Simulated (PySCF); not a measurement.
C4H13ClOSi2

Input

```
{"job": {"kind": "nmr", "xc": "PBE0", "basis": "pcSseg-1"}, "charge": 0, "multiplicity": 1}
C      3.402416     0.994668    -0.145368
C      2.449923    -0.093799     0.325094
O      1.125367     0.337381     0.173375
Si    -0.204936    -0.504285    -0.237189
C     -0.612641    -1.897564     1.006961
Si    -1.716388     1.233091    -0.259340
C     -3.476723     0.502188    -0.044334
Cl    -3.725111    -0.750927    -1.288825
H      3.239224     1.903960     0.426818
H      3.224579     1.210967    -1.195596
H      4.431298     0.670856    -0.015907
H      2.616100    -1.011297    -0.249787
H      2.622787    -0.319614     1.384547
H      0.032695    -1.192468    -1.524019
H     -0.736790    -1.509023     2.015909
H      0.174135    -2.648782     1.044914
H     -1.532929    -2.407878     0.738261
H     -1.784111     1.980498    -1.523648
H     -1.641613     2.261855     0.794799
H     -4.261034     1.239535    -0.188331
H     -3.635168     0.017583     0.915897
```

Launched as:

```sh
OMP_NUM_THREADS=1 python probes_run.py task.json out
```

Geometry: GFN2-xTB.

Computed with PBE0/pcSseg-1, SCF density, gas phase, non-relativistic (PySCF 2.14.0).

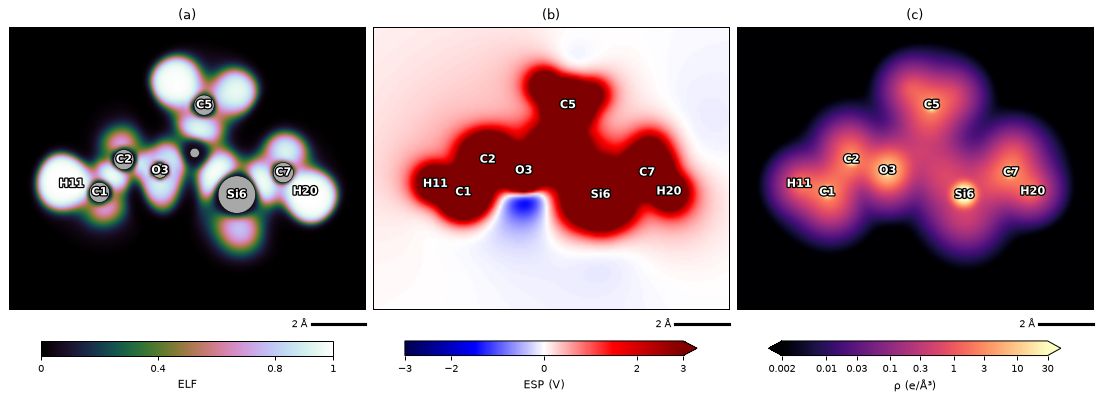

Figure 1. (a) ELF; (b) molecular electrostatic potential; (c) electron density on the plane of atoms C2, C1 and H11. Grey discs cover the atomic cores in the ELF map.

Question: Read the bonding off the picture.

Answer: The section cuts through C, O, Si and H sites. C–O (1.40 Å): the density is about 2 e/Å³ at the midpoint, with its minimum of 1.8 e/Å³ about 0.5 Å from C; the ELF peaks at about 0.90 between the atoms; a polar covalent bond. C–C (1.52 Å): the density is about 1.7 e/Å³ at the midpoint; the ELF peaks at about 0.95 between the atoms (localised, covalent bonding). C–Si (1.92 Å): ρ is about 0.9 e/Å³ halfway; the ELF peaks at about 0.95 between the atoms: a covalent bond. C–H (1.09 Å): the density is about 2 e/Å³ at the midpoint; the ELF climbs to about 1 towards the hydrogen, as it does in any bond to H: an ordinary covalent bond to hydrogen. The ELF also peaks beside O3, away from the bonds: lone-pair regions. In this plane, outside the dense part of the molecule, the potential is most negative (−1.4 V) near O3.

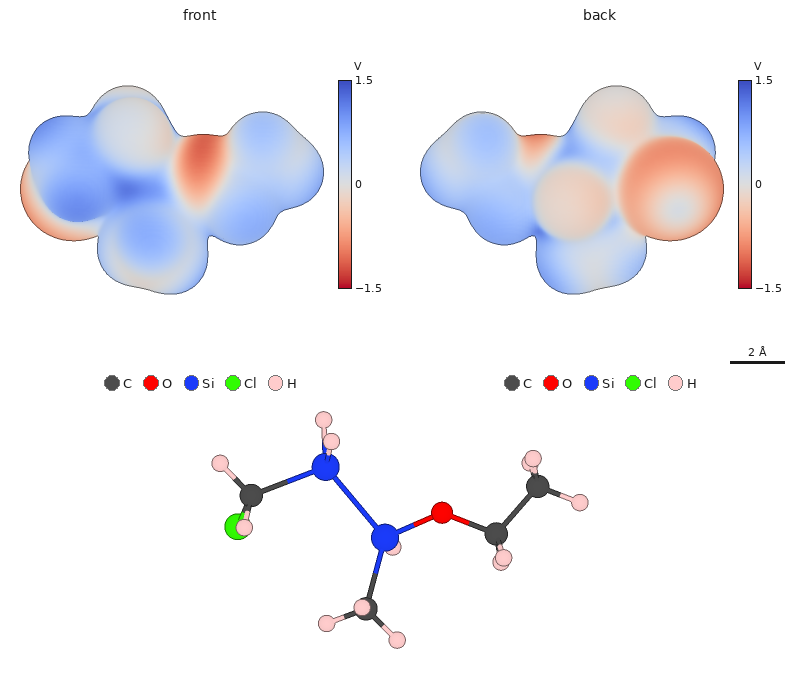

Figure 2. The molecular electrostatic potential painted on the density surface at 0.002 e/bohr³, seen from the front and from behind; red is negative and blue positive. The bare structure is drawn below in the same view.

Question: Describe the electrostatic potential map.

Answer: The most negative region (about −1.0 V) lies over O3, the most positive (about +1.1 V) over Si4, Si6 and H21. O3 is a likely acceptor of a hydrogen bond.

Run time: the PBE0/pcSseg-1 NMR shielding run behind this (21 atoms in its input) needed 99 s of wall time on one thread of Arm Neoverse N1, with a peak memory of 1.1 GiB. The host was shared, so the time is rough.
